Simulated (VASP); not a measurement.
# SiC (Moissanite): structure and properties in VASP, part 3 of 6

How well does PBE + D3(BJ) reproduce what experiment finds for SiC (Moissanite)? The cell is relaxed first, and properties follow on it. Left out of this account: 1 further run (relaxation: it shows nothing beyond the runs told). The start is a cell from a database of measured crystal structures.

VASP 6.6.1, plane waves and PAW; the level of theory is named at each step.

So far, gap on the k-mesh (eV): step 2 (relaxing cell and atoms (PBE + D3(BJ))) 2.17. The relaxed cell has a = 3.073, c = 15.076 Å (conventional setting).

**5. Total and projected DOS (PBE + D3(BJ))**

Level of this step: PBE with D3(BJ); plane waves and PAW (Si, C) (VASP).

A density of states needs more k-points than a total energy; ISMEAR = -5 takes tetrahedra, and LORBIT projects the states on the PAW spheres. The mesh is finer than in the run before.

Input file INCAR:

```
SYSTEM = SiC
PREC = Accurate
ENCUT = 520
EDIFF = 1E-06
NELM = 100
ISMEAR = -5
SIGMA = 0.05
LREAL = .FALSE.
ALGO = Normal
GGA = PE
IVDW = 12
NBANDS = 52
LORBIT = 11
LWAVE = .FALSE.
LCHARG = .FALSE.
KPAR = 8
NEDOS = 2001
```

Input file POSCAR:

```
SiC
1.0
    3.0729906900      0.0000000000      0.0000000000
   -1.5364953450      2.6612880031      0.0000000000
    0.0000000000      0.0000000000     15.0758547311
Si C
6 6
Direct
    0.0000000000      0.0000000000      0.9997201129
    0.0000000000      0.0000000000      0.4997201129
    0.3333333333      0.6666666667      0.1665062681
    0.6666666667      0.3333333333      0.6665062681
    0.6666666667      0.3333333333      0.3330012172
    0.3333333333      0.6666666667      0.8330012172
    0.3333333333      0.6666666667      0.0415070156
    0.6666666667      0.3333333333      0.5415070156
    0.6666666667      0.3333333333      0.2079938705
    0.3333333333      0.6666666667      0.7079938705
    0.0000000000      0.0000000000      0.3743715157
    0.0000000000      0.0000000000      0.8743715157
```

Input file KPOINTS:

```
Automatic mesh
0
Gamma
11 11 2
0 0 0
```

The projector-augmented-wave data sets are Si and C (PBE family, release 64).

Started as:

```sh
mpirun -np 8 vasp_std
```

What it wrote:

```text
[... set-up lines as in an earlier step ...]
 entering main loop
       N       E                     dE             d eps       ncg     rms          rms(c)
DAV:   1     0.922880463268E+02    0.92288E+02   -0.20591E+04  3328   0.824E+02
DAV:   2    -0.918977450342E+02   -0.18419E+03   -0.17260E+03  4108   0.170E+02
DAV:   3    -0.101491620494E+03   -0.95939E+01   -0.94831E+01  4264   0.328E+01
DAV:   4    -0.101577096902E+03   -0.85476E-01   -0.85395E-01  3992   0.366E+00
DAV:   5    -0.101577839938E+03   -0.74304E-03   -0.74289E-03  4112   0.336E-01    0.218E+01
DAV:   6    -0.905684724031E+02    0.11009E+02   -0.16071E+01  3940   0.145E+01    0.996E+00
DAV:   7    -0.903936949580E+02    0.17478E+00   -0.37138E+00  4172   0.625E+00    0.423E+00
DAV:   8    -0.903398675548E+02    0.53827E-01   -0.14734E-01  3872   0.133E+00    0.152E+00
DAV:   9    -0.903331592561E+02    0.67083E-02   -0.26166E-02  3952   0.647E-01    0.189E-01
DAV:  10    -0.903339934147E+02   -0.83416E-03   -0.27101E-03  4092   0.165E-01    0.978E-02
DAV:  11    -0.903341862403E+02   -0.19283E-03   -0.28133E-04  3748   0.679E-02    0.314E-02
DAV:  12    -0.903341856136E+02    0.62673E-06   -0.20892E-05  3924   0.163E-02    0.147E-02
DAV:  13    -0.903341875259E+02   -0.19123E-05   -0.30796E-06  3852   0.646E-03    0.438E-03
DAV:  14    -0.903341874686E+02    0.57336E-07   -0.64533E-07  2092   0.273E-03
   1 F= -.93970804E+02 E0= -.93970804E+02  d E =0.000000E+00
```

Elapsed: 18 s, on 8 MPI ranks of Intel Xeon Platinum 8375C at 2.90GHz (Ice Lake), shared host; peak memory 2.9 GiB; 2.4 min of CPU time.

Parts of OUTCAR (step 5):

```text
   k-points           NKPTS =     32   k-points in BZ     NKDIM =     32   number of bands    NBANDS=     52

   NELECT =      48.0000    total number of electrons

 E-fermi :   8.2372

 k-point     1 :       0.0000    0.0000    0.0000
  band No.  band energies     occupation
    ...
     20       7.9290      2.00000
     21       7.9290      2.00000
     22       8.1962      2.00000
     23       8.2307      2.00000
     24       8.2307      2.00000
     25      13.4686      0.00000
     26      13.6382      0.00000
     27      14.0517      0.00000
     28      14.5622      0.00000
     29      14.6172      0.00000
    ...

 Edisp (eV)   -3.63662

  Total      -0.01533    -0.01533     0.03278     0.00000     0.00000     0.00000
  in kB      -0.19915    -0.19915     0.42594     0.00000     0.00000     0.00000
  external pressure =        0.01 kB  Pullay stress =        0.00 kB

 POSITION                                       TOTAL-FORCE (eV/Angst)
 -----------------------------------------------------------------------------------
      0.00000      0.00000     15.07164        -0.000000     -0.000000     -0.001623
      0.00000      0.00000      7.53371         0.000000     -0.000000     -0.001623
     -0.00000      1.77419      2.51022         0.000000     -0.000000     -0.000961
      1.53650      0.88710     10.04815         0.000000     -0.000000     -0.000961
      1.53650      0.88710      5.02028         0.000000     -0.000000     -0.002118
     -0.00000      1.77419     12.55821        -0.000000      0.000000     -0.002118
     -0.00000      1.77419      0.62575        -0.000000     -0.000000      0.001027
      1.53650      0.88710      8.16368        -0.000000      0.000000      0.001027
      1.53650      0.88710      3.13569        -0.000000     -0.000000      0.001848
     -0.00000      1.77419     10.67361         0.000000     -0.000000      0.001848
      0.00000      0.00000      5.64397        -0.000000      0.000000      0.001826
      0.00000      0.00000     13.18190         0.000000     -0.000000      0.001826
 -----------------------------------------------------------------------------------
    total drift:                               -0.000000     -0.000000      0.000108

  FREE ENERGIE OF THE ION-ELECTRON SYSTEM (eV)
  ---------------------------------------------------
  free  energy   TOTEN  =       -93.9708040459 eV

  energy  without entropy=      -93.9708040459  energy(sigma->0) =      -93.97080405

[... 7 parts as in an earlier step ...]

[... 9 further parts left out ...]
```

This step gave:

```yaml
irreducible_k_points: 32
free_energy_toten: -93.9708 eV
fermi_energy: 8.237 eV
pressure: 9.21e-4 GPa
conduction_bottom_at_k: 0.4545, 0, 0
least_direct_gap_at_k: 0.4545, 0, 0
gap_on_the_k_mesh: 2.082 eV
least_direct_gap_on_the_k_mesh: 3.161 eV
```

The density of states has structure finer than the step of the table below, so its rows give means over 1 eV, whole bins alone (the curve runs from -12.0 to 5.58 eV). Peaks (eV: height): total -7.3: 7.44, -3.3: 6.57, -2.4: 7.34, -1.8: 7.70; C p -7.3: 1.31, -2.4: 2.44, -1.8: 2.80, 4.8: 0.465; Si p -10.6: 0.618, -3.3: 1.17, -2.4: 1.29, -1.8: 1.27; Si s -7.3: 1.87; C s -10.6: 2.24, -7.2: 0.307.

States under -12.0 eV and over 5.6 eV are left out. The density of states by energy, zero at the valence-band top; means over each step; values in states/eV/cell:

```
energy (eV)    total      C p    Si p     Si s     C s
        -11     3.67   0.0353   0.353    0.268    1.42
        -10    0.571  0.00262  0.0671   0.0130   0.244
         -9  0.00347   5.6e-4  4.0e-4   5.2e-4  9.8e-5
         -8     2.23    0.381   0.180    0.494  0.0673
         -7     4.62    0.818   0.346     1.03   0.261
         -6     2.60    0.501   0.291    0.333   0.213
         -5     3.83    0.875   0.579    0.254   0.169
         -4     4.54     1.19   0.748    0.223   0.139
         -3     6.07     1.84    1.07    0.170   0.106
         -2     6.86     2.41    1.15   0.0917  0.0657
         -1     4.57     1.84   0.629   0.0290  0.0255
          0    0.718    0.326  0.0637   8.4e-4  9.4e-4
          1        0        0       0        0       0
          2    0.255   0.0127  0.0237  0.00516  0.0188
          3     1.43   0.0985   0.133   0.0431  0.0807
          4     2.99    0.258   0.277    0.149   0.121
          5     3.71    0.347   0.353    0.319   0.128
```

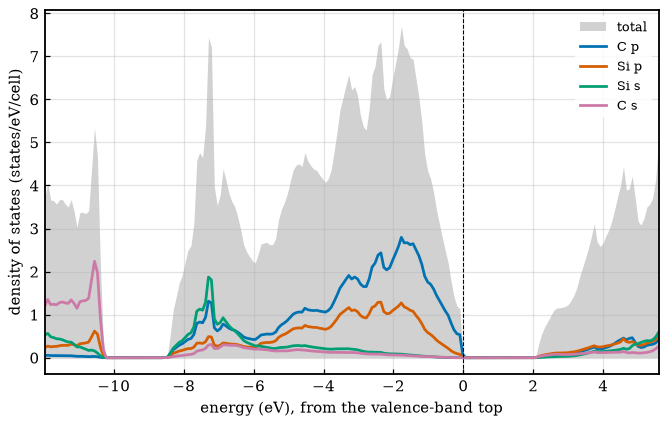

Density of states, plotted against energy.

The gap on this mesh is 2.08 eV, over the 2.02 eV of the band run, since this mesh misses a band edge. In the top eV of the valence band the largest shares in the PAW spheres are C p 43 % and Si p 11 %. The rest lies in smaller channels or between the spheres.

[end of part 3 of 6]

[Lines on the potential files, build, host, timing and source positions are cut from VASP's logs without a mark.]

[Logs are printed without paths, hosts, clocks, repeated set-up lines and the standing remarks that a program may print on its own settings, such as how far it seeks lower states.]

[Hosts, paths, dates, database ids (printed as entryN), source tags and the programs' standing remarks are cut or masked in the printed files.]

[A measured line is paired with the nearest computed mode of its activity, which favours agreement.]

[In band tables of VASP the shares of atoms and orbitals are scaled to a sum of 1 inside the atoms' spheres.]
